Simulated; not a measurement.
Nudged elastic band of Al48O71 (part 1 of 4)

System: Al48O71 (defect cell, 119 atoms in the cell).
Method: DFT, PBEsol, PAW, plane waves.

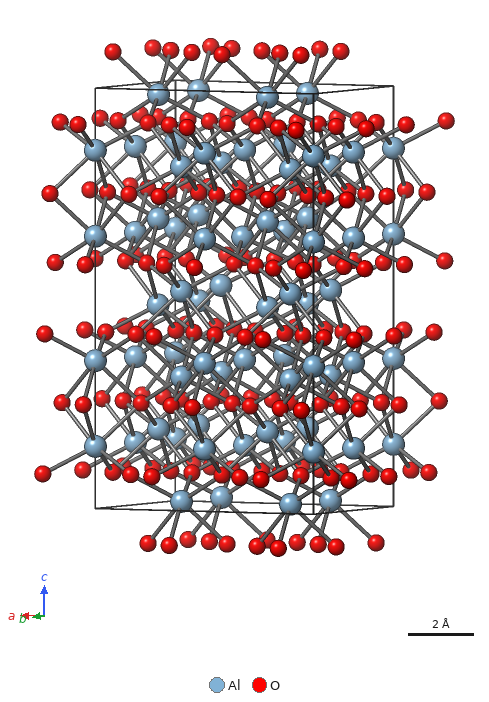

Figure 1. The starting structure (ball-and-stick view of the cell of the calculation, seen at an oblique angle; bonded neighbours outside the cell are drawn too). An atom can appear more than once, as a periodic image.

## Input file
```yaml
crystal:
  lattice:
    - [9.547862, 0.000000, 0.000000]
    - [-4.773931, 8.268691, 0.000000]
    - [0.000000, 0.000000, 13.013576]
  atoms:
    - { symbol: Al, position: [0.333165, 0.166702, 0.185260] }
    - { symbol: Al, position: [0.333158, 0.666677, 0.185189] }
    - { symbol: Al, position: [0.833121, 0.166963, 0.185327] }
    - { symbol: Al, position: [0.832887, 0.666358, 0.185356] }
    - { symbol: Al, position: [0.166655, 0.333196, 0.018441] }
    - { symbol: Al, position: [0.166501, 0.833167, 0.018625] }
    - { symbol: Al, position: [0.666398, 0.333233, 0.018583] }
    - { symbol: Al, position: [0.666587, 0.833149, 0.018563] }
    - { symbol: Al, position: [0.166289, 0.333347, 0.314501] }
    - { symbol: Al, position: [0.166655, 0.833621, 0.314295] }
    - { symbol: Al, position: [0.666036, 0.332784, 0.315835] }
    - { symbol: Al, position: [0.666366, 0.833809, 0.314299] }
    - { symbol: Al, position: [0.166058, 0.332939, 0.518648] }
    - { symbol: Al, position: [0.166868, 0.833315, 0.518507] }
    - { symbol: Al, position: [0.665831, 0.342260, 0.523049] }
    - { symbol: Al, position: [0.666073, 0.833364, 0.518387] }
    - { symbol: Al, position: [0.999535, 0.000350, 0.351927] }
    - { symbol: Al, position: [0.999890, 0.500033, 0.351878] }
    - { symbol: Al, position: [0.500132, 0.000738, 0.352251] }
    - { symbol: Al, position: [0.499510, 0.500116, 0.351780] }
    - { symbol: Al, position: [0.999772, 0.999907, 0.147743] }
    - { symbol: Al, position: [0.999748, 0.499987, 0.147809] }
    - { symbol: Al, position: [0.499793, 0.000051, 0.147914] }
    - { symbol: Al, position: [0.499834, 0.499799, 0.147781] }
    - { symbol: Al, position: [0.999921, 0.000281, 0.647852] }
    - { symbol: Al, position: [0.999958, 0.499477, 0.647971] }
    - { symbol: Al, position: [0.499531, 0.999453, 0.647719] }
    - { symbol: Al, position: [0.508885, 0.499234, 0.643286] }
    - { symbol: Al, position: [0.000216, 0.000054, 0.852075] }
    - { symbol: Al, position: [0.000411, 0.499770, 0.852068] }
    - { symbol: Al, position: [0.499944, 0.999683, 0.851875] }
    - { symbol: Al, position: [0.499399, 0.499447, 0.850517] }
    - { symbol: Al, position: [0.333088, 0.166399, 0.685264] }
    - { symbol: Al, position: [0.334269, 0.664497, 0.685365] }
    - { symbol: Al, position: [0.832930, 0.166395, 0.685258] }
    - { symbol: Al, position: [0.834574, 0.667701, 0.685846] }
    - { symbol: Al, position: [0.333001, 0.166490, 0.481125] }
    - { symbol: Al, position: [0.333000, 0.666331, 0.481122] }
    - { symbol: Al, position: [0.831104, 0.167669, 0.481008] }
    - { symbol: Al, position: [0.834283, 0.667982, 0.480539] }
    - { symbol: Al, position: [0.333307, 0.166569, 0.981083] }
    - { symbol: Al, position: [0.333567, 0.666520, 0.981018] }
    - { symbol: Al, position: [0.833276, 0.166562, 0.981159] }
    - { symbol: Al, position: [0.832957, 0.666287, 0.981008] }
    - { symbol: Al, position: [0.167348, 0.333541, 0.814095] }
    - { symbol: Al, position: [0.166949, 0.832936, 0.814434] }
    - { symbol: Al, position: [0.666717, 0.332914, 0.814578] }
    - { symbol: Al, position: [0.666632, 0.833288, 0.814486] }
    - { symbol: O, position: [0.152560, 0.000068, 0.249844] }
    - { symbol: O, position: [0.152696, 0.500093, 0.249897] }
    - { symbol: O, position: [0.652723, 0.000240, 0.249840] }
    - { symbol: O, position: [0.652564, 0.499765, 0.250130] }
    - { symbol: O, position: [0.333122, 0.013608, 0.083229] }
    - { symbol: O, position: [0.333284, 0.513730, 0.083168] }
    - { symbol: O, position: [0.833126, 0.013653, 0.083222] }
    - { symbol: O, position: [0.833098, 0.513643, 0.083159] }
    - { symbol: O, position: [0.999636, 0.152925, 0.249862] }
    - { symbol: O, position: [0.999871, 0.653075, 0.249905] }
    - { symbol: O, position: [0.499565, 0.152957, 0.249958] }
    - { symbol: O, position: [0.499921, 0.653027, 0.249928] }
    - { symbol: O, position: [0.346622, 0.347092, 0.249759] }
    - { symbol: O, position: [0.346900, 0.847039, 0.249891] }
    - { symbol: O, position: [0.846776, 0.347340, 0.250125] }
    - { symbol: O, position: [0.846672, 0.846945, 0.250032] }
    - { symbol: O, position: [0.180210, 0.166524, 0.083129] }
    - { symbol: O, position: [0.180248, 0.666521, 0.083143] }
    - { symbol: O, position: [0.680328, 0.166678, 0.083186] }
    - { symbol: O, position: [0.680249, 0.666505, 0.083210] }
    - { symbol: O, position: [0.179482, 0.012877, 0.583184] }
    - { symbol: O, position: [0.180159, 0.513362, 0.583179] }
    - { symbol: O, position: [0.679958, 0.013556, 0.583184] }
    - { symbol: O, position: [0.166140, 0.180324, 0.416537] }
    - { symbol: O, position: [0.166119, 0.680379, 0.416770] }
    - { symbol: O, position: [0.665611, 0.181366, 0.416682] }
    - { symbol: O, position: [0.666295, 0.679810, 0.417125] }
    - { symbol: O, position: [0.013096, 0.333399, 0.416640] }
    - { symbol: O, position: [0.013858, 0.833855, 0.416537] }
    - { symbol: O, position: [0.512702, 0.333919, 0.416656] }
    - { symbol: O, position: [0.513419, 0.833189, 0.416388] }
    - { symbol: O, position: [0.013640, 0.180306, 0.916465] }
    - { symbol: O, position: [0.013546, 0.680077, 0.916342] }
    - { symbol: O, position: [0.513693, 0.180021, 0.916605] }
    - { symbol: O, position: [0.513946, 0.680170, 0.916243] }
    - { symbol: O, position: [0.999787, 0.346827, 0.749971] }
    - { symbol: O, position: [0.000458, 0.847269, 0.749826] }
    - { symbol: O, position: [0.500534, 0.346116, 0.749699] }
    - { symbol: O, position: [0.499986, 0.846488, 0.749727] }
    - { symbol: O, position: [0.486064, 0.319465, 0.083176] }
    - { symbol: O, position: [0.486199, 0.819561, 0.083159] }
    - { symbol: O, position: [0.986163, 0.319604, 0.083204] }
    - { symbol: O, position: [0.986008, 0.819409, 0.083184] }
    - { symbol: O, position: [0.485228, 0.166000, 0.583370] }
    - { symbol: O, position: [0.486804, 0.665867, 0.582790] }
    - { symbol: O, position: [0.985352, 0.166606, 0.583242] }
    - { symbol: O, position: [0.984267, 0.665456, 0.583303] }
    - { symbol: O, position: [0.332597, 0.318625, 0.582998] }
    - { symbol: O, position: [0.333192, 0.818747, 0.583120] }
    - { symbol: O, position: [0.832460, 0.320200, 0.583561] }
    - { symbol: O, position: [0.832065, 0.817696, 0.583053] }
    - { symbol: O, position: [0.319008, 0.486173, 0.416384] }
    - { symbol: O, position: [0.319144, 0.986097, 0.416549] }
    - { symbol: O, position: [0.819364, 0.487588, 0.416692] }
    - { symbol: O, position: [0.819012, 0.986375, 0.416732] }
    - { symbol: O, position: [0.319564, 0.332969, 0.916395] }
    - { symbol: O, position: [0.319518, 0.833028, 0.916498] }
    - { symbol: O, position: [0.819622, 0.333320, 0.916434] }
    - { symbol: O, position: [0.819674, 0.833277, 0.916471] }
    - { symbol: O, position: [0.346924, 0.999543, 0.749828] }
    - { symbol: O, position: [0.347972, 0.499009, 0.749667] }
    - { symbol: O, position: [0.846980, 0.999522, 0.749595] }
    - { symbol: O, position: [0.846413, 0.499696, 0.749238] }
    - { symbol: O, position: [0.152696, 0.152551, 0.749806] }
    - { symbol: O, position: [0.152966, 0.652410, 0.749624] }
    - { symbol: O, position: [0.652774, 0.152403, 0.749975] }
    - { symbol: O, position: [0.654174, 0.652765, 0.749679] }
    - { symbol: O, position: [0.166847, 0.486126, 0.916515] }
    - { symbol: O, position: [0.166668, 0.985961, 0.916517] }
    - { symbol: O, position: [0.666372, 0.485966, 0.916238] }
    - { symbol: O, position: [0.666689, 0.986090, 0.916471] }
  symmetry: { detect: false }
kpoints:
  mp_grid: { grid: [1, 1, 1], shift: [0.25, 0.25, 0.25] }
hamiltonian:
  xc: pbesol
scf:
  occupations: { method: fermi_dirac, width: 0.01 }
neb:
  images: 5
  f_tol: 0.06
  max_iterations: 90
  relax_end_points: true
  final_atoms:
    - { symbol: Al, position: [0.333165, 0.166702, 0.185260] }
    - { symbol: Al, position: [0.333158, 0.666677, 0.185189] }
    - { symbol: Al, position: [0.833121, 0.166963, 0.185327] }
    - { symbol: Al, position: [0.832887, 0.666358, 0.185356] }
    - { symbol: Al, position: [0.166655, 0.333196, 0.018441] }
    - { symbol: Al, position: [0.166501, 0.833167, 0.018625] }
    - { symbol: Al, position: [0.666398, 0.333233, 0.018583] }
    - { symbol: Al, position: [0.666587, 0.833149, 0.018563] }
    - { symbol: Al, position: [0.166289, 0.333347, 0.314501] }
    - { symbol: Al, position: [0.166655, 0.833621, 0.314295] }
    - { symbol: Al, position: [0.666036, 0.332784, 0.315835] }
    - { symbol: Al, position: [0.666366, 0.833809, 0.314299] }
    - { symbol: Al, position: [0.166058, 0.332939, 0.518648] }
    - { symbol: Al, position: [0.166868, 0.833315, 0.518507] }
    - { symbol: Al, position: [0.665831, 0.342260, 0.523049] }
    - { symbol: Al, position: [0.666073, 0.833364, 0.518387] }
    - { symbol: Al, position: [0.999535, 0.000350, 0.351927] }
    - { symbol: Al, position: [0.999890, 0.500033, 0.351878] }
    - { symbol: Al, position: [0.500132, 0.000738, 0.352251] }
    - { symbol: Al, position: [0.499510, 0.500116, 0.351780] }
    - { symbol: Al, position: [0.999772, 0.999907, 0.147743] }
    - { symbol: Al, position: [0.999748, 0.499987, 0.147809] }
    - { symbol: Al, position: [0.499793, 0.000051, 0.147914] }
    - { symbol: Al, position: [0.499834, 0.499799, 0.147781] }
    - { symbol: Al, position: [0.999921, 0.000281, 0.647852] }
    - { symbol: Al, position: [0.999958, 0.499477, 0.647971] }
    - { symbol: Al, position: [0.499531, 0.999453, 0.647719] }
    - { symbol: Al, position: [0.508885, 0.499234, 0.643286] }
    - { symbol: Al, position: [0.000216, 0.000054, 0.852075] }
    - { symbol: Al, position: [0.000411, 0.499770, 0.852068] }
    - { symbol: Al, position: [0.499944, 0.999683, 0.851875] }
    - { symbol: Al, position: [0.499399, 0.499447, 0.850517] }
    - { symbol: Al, position: [0.333088, 0.166399, 0.685264] }
    - { symbol: Al, position: [0.334269, 0.664497, 0.685365] }
    - { symbol: Al, position: [0.832930, 0.166395, 0.685258] }
    - { symbol: Al, position: [0.834574, 0.667701, 0.685846] }
    - { symbol: Al, position: [0.333001, 0.166490, 0.481125] }
    - { symbol: Al, position: [0.333000, 0.666331, 0.481122] }
    - { symbol: Al, position: [0.831104, 0.167669, 0.481008] }
    - { symbol: Al, position: [0.834283, 0.667982, 0.480539] }
    - { symbol: Al, position: [0.333307, 0.166569, 0.981083] }
    - { symbol: Al, position: [0.333567, 0.666520, 0.981018] }
    - { symbol: Al, position: [0.833276, 0.166562, 0.981159] }
    - { symbol: Al, position: [0.832957, 0.666287, 0.981008] }
    - { symbol: Al, position: [0.167348, 0.333541, 0.814095] }
    - { symbol: Al, position: [0.166949, 0.832936, 0.814434] }
    - { symbol: Al, position: [0.666717, 0.332914, 0.814578] }
    - { symbol: Al, position: [0.666632, 0.833288, 0.814486] }
    - { symbol: O, position: [0.152560, 0.000068, 0.249844] }
    - { symbol: O, position: [0.152696, 0.500093, 0.249897] }
    - { symbol: O, position: [0.652723, 0.000240, 0.249840] }
    - { symbol: O, position: [0.652564, 0.499765, 0.250130] }
    - { symbol: O, position: [0.333122, 0.013608, 0.083229] }
    - { symbol: O, position: [0.333284, 0.513730, 0.083168] }
    - { symbol: O, position: [0.833126, 0.013653, 0.083222] }
    - { symbol: O, position: [0.833098, 0.513643, 0.083159] }
    - { symbol: O, position: [0.999636, 0.152925, 0.249862] }
    - { symbol: O, position: [0.999871, 0.653075, 0.249905] }
    - { symbol: O, position: [0.499565, 0.152957, 0.249958] }
    - { symbol: O, position: [0.499921, 0.653027, 0.249928] }
    - { symbol: O, position: [0.346622, 0.347092, 0.249759] }
    - { symbol: O, position: [0.346900, 0.847039, 0.249891] }
    - { symbol: O, position: [0.846776, 0.347340, 0.250125] }
    - { symbol: O, position: [0.846672, 0.846945, 0.250032] }
    - { symbol: O, position: [0.180210, 0.166524, 0.083129] }
    - { symbol: O, position: [0.180248, 0.666521, 0.083143] }
    - { symbol: O, position: [0.680328, 0.166678, 0.083186] }
    - { symbol: O, position: [0.680249, 0.666505, 0.083210] }
    - { symbol: O, position: [0.179482, 0.012877, 0.583184] }
    - { symbol: O, position: [0.180159, 0.513362, 0.583179] }
    - { symbol: O, position: [0.679958, 0.013556, 0.583184] }
    - { symbol: O, position: [0.166140, 0.180324, 0.416537] }
    - { symbol: O, position: [0.166119, 0.680379, 0.416770] }
    - { symbol: O, position: [0.665611, 0.181366, 0.416682] }
    - { symbol: O, position: [0.680410, 0.513740, 0.583330] }
    - { symbol: O, position: [0.013096, 0.333399, 0.416640] }
    - { symbol: O, position: [0.013858, 0.833855, 0.416537] }
    - { symbol: O, position: [0.512702, 0.333919, 0.416656] }
    - { symbol: O, position: [0.513419, 0.833189, 0.416388] }
    - { symbol: O, position: [0.013640, 0.180306, 0.916465] }
    - { symbol: O, position: [0.013546, 0.680077, 0.916342] }
    - { symbol: O, position: [0.513693, 0.180021, 0.916605] }
    - { symbol: O, position: [0.513946, 0.680170, 0.916243] }
    - { symbol: O, position: [0.999787, 0.346827, 0.749971] }
    - { symbol: O, position: [0.000458, 0.847269, 0.749826] }
    - { symbol: O, position: [0.500534, 0.346116, 0.749699] }
    - { symbol: O, position: [0.499986, 0.846488, 0.749727] }
    - { symbol: O, position: [0.486064, 0.319465, 0.083176] }
    - { symbol: O, position: [0.486199, 0.819561, 0.083159] }
    - { symbol: O, position: [0.986163, 0.319604, 0.083204] }
    - { symbol: O, position: [0.986008, 0.819409, 0.083184] }
    - { symbol: O, position: [0.485228, 0.166000, 0.583370] }
    - { symbol: O, position: [0.486804, 0.665867, 0.582790] }
    - { symbol: O, position: [0.985352, 0.166606, 0.583242] }
    - { symbol: O, position: [0.984267, 0.665456, 0.583303] }
    - { symbol: O, position: [0.332597, 0.318625, 0.582998] }
    - { symbol: O, position: [0.333192, 0.818747, 0.583120] }
    - { symbol: O, position: [0.832460, 0.320200, 0.583561] }
    - { symbol: O, position: [0.832065, 0.817696, 0.583053] }
    - { symbol: O, position: [0.319008, 0.486173, 0.416384] }
    - { symbol: O, position: [0.319144, 0.986097, 0.416549] }
    - { symbol: O, position: [0.819364, 0.487588, 0.416692] }
    - { symbol: O, position: [0.819012, 0.986375, 0.416732] }
    - { symbol: O, position: [0.319564, 0.332969, 0.916395] }
    - { symbol: O, position: [0.319518, 0.833028, 0.916498] }
    - { symbol: O, position: [0.819622, 0.333320, 0.916434] }
    - { symbol: O, position: [0.819674, 0.833277, 0.916471] }
    - { symbol: O, position: [0.346924, 0.999543, 0.749828] }
    - { symbol: O, position: [0.347972, 0.499009, 0.749667] }
    - { symbol: O, position: [0.846980, 0.999522, 0.749595] }
    - { symbol: O, position: [0.846413, 0.499696, 0.749238] }
    - { symbol: O, position: [0.152696, 0.152551, 0.749806] }
    - { symbol: O, position: [0.152966, 0.652410, 0.749624] }
    - { symbol: O, position: [0.652774, 0.152403, 0.749975] }
    - { symbol: O, position: [0.654174, 0.652765, 0.749679] }
    - { symbol: O, position: [0.166847, 0.486126, 0.916515] }
    - { symbol: O, position: [0.166668, 0.985961, 0.916517] }
    - { symbol: O, position: [0.666372, 0.485966, 0.916238] }
    - { symbol: O, position: [0.666689, 0.986090, 0.916471] }
```

Launched with:
```bash
dft run in.yaml --threads 4 --pin off --max-ram 61750MiB --runs-dir r --events-out ev --progress --plain --backend cuda --devices 0, --max-vram 37GiB
```

## The program's output
```
Pseudopotentials: kind: paw
Functional definition: PBEsol
  exchange = pbesol_x
  correlation = pbesol_c
parallel-image band execution: 3 concurrent image workers
NEB image 0
Crystal: 119 atoms, lattice volume = 1027.400 Å³
Basis set: ecut = 420 eV, 20023 PW (Γ), exchange–correlation on 128×128×180 points (8 copies of the dense FFT grid, shifted against one another)
Bands: 404, of which v1, the nominal top of the filled ones, is band 285 counted from 1 (284 counted from 0)
Symmetry: 1 space group operations
k-points: 1
Non-local potential: Al, projectors of the file, l = 0: 2, l = 1: 2, l = 2: 1
Non-local potential: O, projectors of the file, l = 0: 2, l = 1: 2, l = 2: 1
PAW form: soft (Blöchl's): semilocal exchange-correlation on the pseudo side does not see the compensation charge
PAW frozen core: Al, regenerated for the run's functional, and the local potential with it (the file was generated under x = pbe(κ = 0.804, μ = 0.2195149727645171), c = pbe(β = 0.06672455060314922))
PAW frozen core: O, regenerated for the run's functional, and the local potential with it (the file was generated under x = pbe(κ = 0.804, μ = 0.2195149727645171), c = pbe(β = 0.06672455060314922))
PAW one-centre angular grid: Al, 110 points (default); XC on 64 Gauss nodes
PAW one-centre angular grid: O, 110 points (default); XC on 64 Gauss nodes
Initial density: superposition of atomic densities (neutral atoms: chi_scale 0, normalization atom), corrected by the library's trained network
Initial wavefunctions: pseudopotential atomic-orbital guess
Functional: x = pbesol(κ = 0.804, μ = 0.12345679012345678), c = pbesol(β = 0.046)
```

Cost: the PBEsol path search behind this (119 atoms in its input) took 4.5 min of wall time on one NVIDIA H100 GPU, with 4 threads of AMD EPYC 7R13. The host was shared, so the time is rough. The program was a development build.
